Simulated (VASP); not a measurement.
# Run report: Ge4Br, workfunction calculation (part 1 of 2)

- system: Ge4Br (slab, 10 atoms in the cell)
- method: Kohn-Sham DFT of a periodic cell, r2SCAN, VASP PAW PBE potentials, recommended, no spin polarisation (VASP 6.6.1)

The run did not end well.

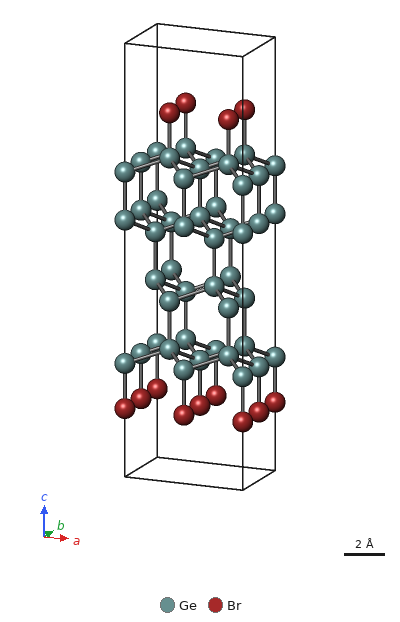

Fig. 1: The structure (ball-and-stick view of the 2 × 2 repeat of the cell, with the vacuum cut short, seen slightly off an axis). An atom can appear more than once, as a periodic image.

INCAR
```
  PREC = Accurate
  ENCUT = 520
  EDIFF = 1E-6
  ISMEAR = 0
  SIGMA = 0.03
  LREAL = False
  LASPH = True
  NELM = 80
  ALGO = Normal
  ISIF = 2
  LWAVE = False
  LCHARG = True
  LDIPOL = True
  IDIPOL = 3
  DIPOL = 0.5 0.5 0.500
  METAGGA = R2SCAN
  LMIXTAU = True
  LVHAR = True
  LVACPOTAV = True
  KPAR = 4
```

KPOINTS
```
Automatic mesh
0
Gamma
  7 7 1
```

POSCAR
```
Ge4Br                                   
1.0
    4.0139057700      0.0000000000      0.0000000000
   -2.0069529300      3.4761443400      0.0000000000
    0.0000000000      0.0000000000     29.3313701600
  Ge              Br            
     8     2
Direct
     0.0000000000000000    0.0000000000000000    0.3196948879707012
     0.6666669999999968    0.3333330000000032    0.3463064886329778
     0.6666669999999968    0.3333330000000032    0.4301225403524941
     0.3333330000000032    0.6666669999999968    0.4581537601900054
     0.3333330000000032    0.6666669999999968    0.5418462398099948
     0.0000000000000000    0.0000000000000000    0.5698774596475060
     0.0000000000000000    0.0000000000000000    0.6536935113670224
     0.6666669999999968    0.3333330000000032    0.6803051120292988
     0.6666669999999968    0.3333330000000032    0.7590810489751076
     0.0000000000000000    0.0000000000000000    0.2409189510248926
```

Run on 4 threads of Intel Xeon (Granite Rapids), 176 GiB of memory available, shared host.

Launch command:
```bash
cat potpaw_PBE.64/Ge_d/POTCAR potpaw_PBE.64/Br/POTCAR > POTCAR
mpirun -np 4 vasp_std > vasp.out
```

OSZICAR
```
N       E                     dE             d eps       ncg     rms          rms(c)
DAV:   1     0.156634491922E+04    0.15663E+04   -0.61790E+04  1534   0.349E+03
DAV:   2     0.192654637790E+03   -0.13737E+04   -0.13265E+04  1264   0.102E+03
DAV:   3    -0.120576115920E+03   -0.31323E+03   -0.30444E+03  1560   0.256E+02
DAV:   4    -0.151294433506E+03   -0.30718E+02   -0.30337E+02  1384   0.896E+01
DAV:   5    -0.152811419068E+03   -0.15170E+01   -0.15140E+01  1608   0.227E+01    0.874E+00
DAV:   6    -0.149082198341E+03    0.37292E+01   -0.10599E+00  1440   0.147E+01    0.575E+00
DAV:   7    -0.141118609622E+03    0.79636E+01   -0.13352E+00  1469   0.127E+01    0.981E-01
DAV:   8    -0.148736659147E+03   -0.76180E+01   -0.11898E+00  1271   0.895E+00    0.724E-01
DAV:   9    -0.148184308180E+03    0.55235E+00   -0.95611E-02  1464   0.256E+00    0.639E-01
DAV:  10    -0.148083042267E+03    0.10127E+00   -0.73961E-03  1650   0.104E+00    0.511E-01
[... 60 further cycles ...]
DAV:  71    -0.140142590628E+03   -0.19347E+01   -0.32034E-01  1216   0.686E+00    0.211E-01
DAV:  72    -0.140038028532E+03    0.10456E+00   -0.11770E-02  1410   0.966E-01    0.151E-01
DAV:  73    -0.139937971815E+03    0.10006E+00   -0.76953E-04  1821   0.342E-01    0.132E-01
DAV:  74    -0.139801121331E+03    0.13685E+00   -0.13746E-03  1427   0.580E-01    0.115E-01
DAV:  75    -0.139887583195E+03   -0.86462E-01   -0.12621E-03  1246   0.527E-01    0.811E-02
DAV:  76    -0.140256984140E+03   -0.36940E+00   -0.92845E-03  1616   0.688E-01    0.575E-02
DAV:  77    -0.140315450605E+03   -0.58466E-01   -0.78372E-04  1432   0.190E-01    0.557E-02
DAV:  78    -0.140172448625E+03    0.14300E+00   -0.13781E-03  1286   0.226E-01    0.622E-02
DAV:  79    -0.140065492922E+03    0.10696E+00   -0.86588E-04  1857   0.158E-01    0.560E-02
DAV:  80    -0.140046945827E+03    0.18547E-01   -0.56516E-05  1394   0.481E-02
   1 F= -.14004695E+03 E0= -.14004695E+03  d E =-.997260E-12
```

Parts of OUTCAR
```
PREC = Accurate
   ENCUT = 520
   EDIFF = 1E-6
   ISMEAR = 0
   LREAL = False
   LASPH = True
   NELM = 80
   ISIF = 2
   METAGGA = R2SCAN

 ion  position               nearest neighbor table
   1  0.000  0.000  0.320-  10 2.31   2 2.45   2 2.45   2 2.45
   2  0.667  0.333  0.346-   1 2.45   1 2.45   1 2.45   3 2.46
   3  0.667  0.333  0.430-   2 2.46   4 2.46   4 2.46   4 2.46
   4  0.333  0.667  0.458-   5 2.45   3 2.46   3 2.46   3 2.46
   5  0.333  0.667  0.542-   4 2.45   6 2.46   6 2.46   6 2.46
   6  0.000  0.000  0.570-   7 2.46   5 2.46   5 2.46   5 2.46
   7  0.000  0.000  0.654-   8 2.45   8 2.45   8 2.45   6 2.46
   8  0.667  0.333  0.680-   9 2.31   7 2.45   7 2.45   7 2.45
   9  0.667  0.333  0.759-   8 2.31
  10  0.000  0.000  0.241-   1 2.31

  LATTYP: Found a hexagonal cell.
 ALAT       =     4.0139057700
 C/A-ratio  =     7.3074386497

  Lattice vectors:

 A1 = (   4.0139057700,   0.0000000000,   0.0000000000)
 A2 = (  -2.0069529300,   3.4761443400,   0.0000000000)
 A3 = (   0.0000000000,   0.0000000000,  29.3313701600)

Analysis of symmetry for initial positions (statically):
=====================================================================
 Subroutine PRICEL returns:
 Original cell was already a primitive cell.

 Routine SETGRP: Setting up the symmetry group for a
 hexagonal supercell.

 Subroutine GETGRP returns: Found 12 space group operations
 (whereof  6 operations were pure point group operations)
 out of a pool of 24 trial point group operations.

The static configuration has the point symmetry C_3v.
 The point group associated with its full space group is D_3d.

Analysis of symmetry for dynamics (positions and initial velocities):
=====================================================================
 Subroutine PRICEL returns:
 Original cell was already a primitive cell.

 Routine SETGRP: Setting up the symmetry group for a
 hexagonal supercell.

 Subroutine GETGRP returns: Found 12 space group operations
 (whereof  6 operations were pure point group operations)
 out of a pool of 24 trial point group operations.

The dynamic configuration has the point symmetry C_3v.
 The point group associated with its full space group is D_3d.

 Subroutine INISYM returns: Found 12 space group operations
 (whereof  6 operations are pure point group operations),
 and found     1 'primitive' translations

----------------------------------------------------------------------------------------

                                     Primitive cell

  volume of cell :     409.2581

  direct lattice vectors                    reciprocal lattice vectors
     4.013905770  0.000000000  0.000000000     0.249133900  0.143837529  0.000000000
    -2.006952930  3.476144340  0.000000000     0.000000000  0.287675051  0.000000000
     0.000000000  0.000000000 29.331370160     0.000000000  0.000000000  0.034093191

  length of vectors
     4.013905770  4.013905771 29.331370160     0.287675051  0.287675051  0.034093191

  position of ions in fractional coordinates (direct lattice)
     0.000000000  0.000000000  0.319694888
     0.666667000  0.333333000  0.346306489
     0.666667000  0.333333000  0.430122540
     0.333333000  0.666667000  0.458153760
     0.333333000  0.666667000  0.541846240
     0.000000000  0.000000000  0.569877460
     0.000000000  0.000000000  0.653693511
     0.666667000  0.333333000  0.680305112
     0.666667000  0.333333000  0.759081049
     0.000000000  0.000000000  0.240918951

  ion indices of the primitive-cell ions
   primitive index   ion index
                 1           1
                 2           2
                 3           3
                 4           4
                 5           5
                 6           6
                 7           7
                 8           8
                 9           9
                10          10

----------------------------------------------------------------------------------------

 KPOINTS: Automatic mesh

Automatic generation of k-mesh.
 Grid dimensions read from file:
 generate k-points for:    7    7    1

 Generating k-lattice:

  Cartesian coordinates                     Fractional coordinates (reciprocal lattice)
     0.035590557  0.020548218  0.000000000     0.142857143 -0.000000000  0.000000000
     0.000000000  0.041096436  0.000000000     0.000000000  0.142857143  0.000000000
     0.000000000  0.000000000  0.034093191     0.000000000  0.000000000  1.000000000

  Length of vectors
     0.041096436  0.041096436  0.034093191

  Shift w.r.t. Gamma in fractional coordinates (k-lattice)
     0.000000000  0.000000000  0.000000000

 Subroutine IBZKPT returns following result:
 ===========================================

 Found      8 irreducible k-points:

 Following reciprocal coordinates:
            Coordinates               Weight
  0.000000  0.000000  0.000000      1.000000
  0.142857  0.000000  0.000000      6.000000
  0.285714  0.000000  0.000000      6.000000
  0.428571  0.000000  0.000000      6.000000
  0.142857  0.142857  0.000000      6.000000
  0.285714  0.142857  0.000000     12.000000
  0.428571  0.142857  0.000000      6.000000
  0.285714  0.285714  0.000000      6.000000
   k-points           NKPTS =      8   k-points in BZ     NKDIM =      8   number of bands    NBANDS=     75
   number of dos      NEDOS =    301   number of ions     NIONS =     10
   total plane-waves  NPLWV = 201600
   dimension x,y,z NGX =    30 NGY =   30 NGZ =  224
   dimension x,y,z NGXF=    60 NGYF=   60 NGZF=  448
   ions per type =               8   2
   NGX,Y,Z   is equivalent  to a cutoff of  12.43, 12.43, 12.70 a.u.
   NGXF,Y,Z  is equivalent  to a cutoff of  24.85, 24.85, 25.39 a.u.
 SYSTEM =  unknown system
   PREC   = accura    normal or accurate (medium, high low for compatibility)
   ISTART =      0    job   : 0-new  1-cont  2-samecut
   ICHARG =      2    charge: 1-file 2-atom 10-const
   ISPIN  =      1    spin polarized calculation?
   LNONCOLLINEAR =      F non collinear calculations
   LSORBIT =      F    spin-orbit coupling
   LASPH  =      T    aspherical Exc in radial PAW
   ENCUT  =  520.0 eV  38.22 Ry    6.18 a.u.   7.46  7.46 54.54*2*pi/ulx,y,z
   NELM   =     80;   NELMIN=  2; NELMDL= -5     # of ELM steps
   EDIFF  = 0.1E-05   stopping-criterion for ELM
   LREAL  =      F    real-space projection
   EDIFFG = 0.1E-04   stopping-criterion for IOM
   NSW    =      0    number of steps for IOM
   IBRION =     -1    ionic relax: 0-MD 1-quasi-New 2-CG
   NFREE  =      0    steps in history (QN), initial steepest desc. (CG)
   ISIF   =      2    stress and relaxation
   ISYM   =      2    0-nonsym 1-usesym 2-fastsym
   POTIM  = 0.5000    time-step for ionic-motion
   TEBEG  =    0.0;   TEEND  =   0.0 temperature during run
   PSTRESS=    0.0 pullay stress
   NELECT =     126.0000    total number of electrons
   NUPDOWN=      -1.0000    fix difference up-down
   EMIN   =  10.00;   EMAX   =-10.00  energy-range for DOS
   EFERMI =   0.00;   METHOD = LEGACY
   ISMEAR =     0;   SIGMA  =   0.03  broadening in eV -4-tet -1-fermi 0-gaus
   EFERMI_NEDOS =   21; number of points for ismear=-14 and -15
   IALGO  =     38    algorithm
   IMIX   =      4    mixing-type and parameters
     AMIX     =   0.40;   BMIX     =  1.00
     AMIX_MAG =   1.60;   BMIX_MAG =  1.00
  volume/ion in A,a.u.               =      40.93       276.18
  Fermi-wavevector in a.u.,A,eV,Ry     =   1.105433  2.088966 16.626087  1.221983
  Thomas-Fermi vector in A             =   2.241920
   LORBIT       =      0    0 simple, 1 ext, 2 COOP (PROOUT), +10 PAW based schemes
   METAGGA = R2SCAN    functional components
   LHFCALC =     F    Hartree Fock is set to
   AEXX    =    0.0000 exact exchange contribution
   IVDW    =     0    specifies the selected vdW correction
   LEPSILON=     F    determine dielectric tensor
   LRPA    =     F    only Hartree local field effects (RPA)
 non-spin polarized calculation
 Gauss-broadening in eV      SIGMA  =   0.03
  energy-cutoff  :      520.00
  volume of cell :      409.26
 maximum number of plane-waves:     11083
 NGX is ok and might be reduce to    30
   NGX = 15   NGY = 15   NGZ =109

 dipolmoment           0.000000      0.000000      0.000000 electrons x Angstroem

 number of electron     126.0000079 magnetization

 dipolmoment           0.000000      0.000000     -0.000000 electrons x Angstroem

 Free energy of the ion-electron system (eV)
  ---------------------------------------------------
  ext. energy  EPLUGINS =         0.00000000
  ---------------------------------------------------
  free energy    TOTEN  =      -140.04694583 eV

  energy without entropy =     -140.04694583  energy(sigma->0) =     -140.04694583

 E-fermi :  -0.0251     XC(G=0):  -6.6263     alpha+bet : -5.6338

 val. band max:       -0.1603848731   @ k =   0.0000   0.0000   0.0000
 cond. band min:       0.2635463617   @ k =   0.0000   0.0000   0.0000
 fundamental gap:      0.4239312348
 Fermi energy:        -0.0250677921

 k-point     1 :       0.0000    0.0000    0.0000
  band No.  band energies     occupation
      1     -25.8579      2.00000
      2     -25.8579      2.00000
      3     -25.8430      2.00000
      4     -25.8429      2.00000
      5     -25.8429      2.00000
      6     -25.8429      2.00000
      7     -25.7905      2.00000
      8     -25.7905      2.00000
      9     -25.7905      2.00000
     10     -25.7904      2.00000
     11     -25.6821      2.00000
     12     -25.6821      2.00000
     13     -25.6689      2.00000
     14     -25.6689      2.00000
     15     -25.6598      2.00000
     16     -25.6171      2.00000
     17     -25.6159      2.00000
     18     -25.6108      2.00000
     19     -25.6107      2.00000
     20     -25.5883      2.00000
     21     -25.5883      2.00000
     22     -25.4425      2.00000
     23     -25.4425      2.00000
     24     -25.4366      2.00000
     25     -25.4366      2.00000
     26     -25.4261      2.00000
     27     -25.4201      2.00000
     28     -25.4201      2.00000
     29     -25.4025      2.00000
     30     -25.4025      2.00000
     31     -25.4011      2.00000
     32     -25.4011      2.00000
     33     -25.3817      2.00000
     34     -25.3817      2.00000
     35     -25.3743      2.00000
     36     -25.3737      2.00000
     37     -25.3649      2.00000
     38     -25.3649      2.00000
     39     -25.3634      2.00000
     40     -25.3634      2.00000
     41     -15.9410      2.00000
     42     -15.9410      2.00000
     43     -13.2421      2.00000
     44     -12.7496      2.00000
     45     -12.0489      2.00000
     46     -11.4317      2.00000
     47      -7.5213      2.00000
     48      -6.4403      2.00000
     49      -5.1590      2.00000
     50      -3.5995      2.00000
     51      -2.2003      2.00000
     52      -2.2003      2.00000
     53      -2.1965      2.00000
     54      -2.1965      2.00000
     55      -1.7237      2.00000
     56      -1.4215      2.00000
     57      -1.4214      2.00000
     58      -0.9828      2.00000
     59      -0.9828      2.00000
     60      -0.4677      2.00000
     61      -0.4676      2.00000
     62      -0.1605      2.00000
     63      -0.1604      2.00000
     64       0.2635      0.00000
     65       0.3852      0.00000
     66       0.5058      0.00000
     67       0.8400      0.00000
     68       2.1213      0.00000
     69       2.8820      0.00000
     70       2.8821      0.00000
     71       2.9975      0.00000
     72       3.4853      0.00000
     73       3.4854      0.00000
     74       3.8087      0.00000
     75       3.8089      0.00000

 k-point     2 :       0.1429    0.0000    0.0000
  band No.  band energies     occupation
      1     -25.8639      2.00000
      2     -25.8639      2.00000
      3     -25.8452      2.00000
      4     -25.8451      2.00000
      5     -25.8403      2.00000
      6     -25.8403      2.00000
      7     -25.7868      2.00000
      8     -25.7868      2.00000
      9     -25.7867      2.00000
     10     -25.7867      2.00000
     11     -25.6930      2.00000
     12     -25.6867      2.00000
     13     -25.6738      2.00000
     14     -25.6716      2.00000
     15     -25.6588      2.00000
     16     -25.6161      2.00000
     17     -25.6094      2.00000
     18     -25.6016      2.00000
     19     -25.5959      2.00000
     20     -25.5755      2.00000
     21     -25.5724      2.00000
     22     -25.4705      2.00000
     23     -25.4591      2.00000
     24     -25.4461      2.00000
     25     -25.4421      2.00000
     26     -25.4305      2.00000
     27     -25.4167      2.00000
     28     -25.4143      2.00000
     29     -25.4082      2.00000
     30     -25.4047      2.00000
     31     -25.4007      2.00000
     32     -25.3959      2.00000
     33     -25.3906      2.00000
     34     -25.3830      2.00000
     35     -25.3722      2.00000
     36     -25.3683      2.00000
     37     -25.3637      2.00000
     38     -25.3587      2.00000
     39     -25.3570      2.00000
     40     -25.3495      2.00000
     41     -15.8899      2.00000
     42     -15.8899      2.00000
     43     -13.0143      2.00000
     44     -12.5291      2.00000
     45     -11.8323      2.00000
     46     -11.2054      2.00000
     47      -7.5208      2.00000
     48      -6.4842      2.00000
     49      -5.2721      2.00000
     50      -3.9151      2.00000
     51      -3.3181      2.00000
     52      -3.1644      2.00000
     53      -2.8331      2.00000
     54      -2.4158      2.00000
     55      -2.3946      2.00000
     56      -2.3173      2.00000
     57      -2.1090      2.00000
     58      -1.8431      2.00000
     59      -1.7983      2.00000
     60      -1.3292      2.00000
     61      -1.1570      2.00000
     62      -0.7752      2.00000
     63      -0.4865      2.00000
     64       1.3061      0.00000
     65       1.6059      0.00000
     66       1.7988      0.00000
     67       1.9184      0.00000
     68       2.1274      0.00000
     69       2.9310      0.00000
     70       3.2698      0.00000
     71       3.3954      0.00000
     72       3.6991      0.00000
     73       3.9667      0.00000
     74       4.0873      0.00000
     75       4.1491      0.00000
```

Run time: the VASP run behind this lasted 14 min of wall time on 4 MPI ranks of Intel Xeon 6975P-C (Granite Rapids). The machine was shared with other jobs, which can slow a run.
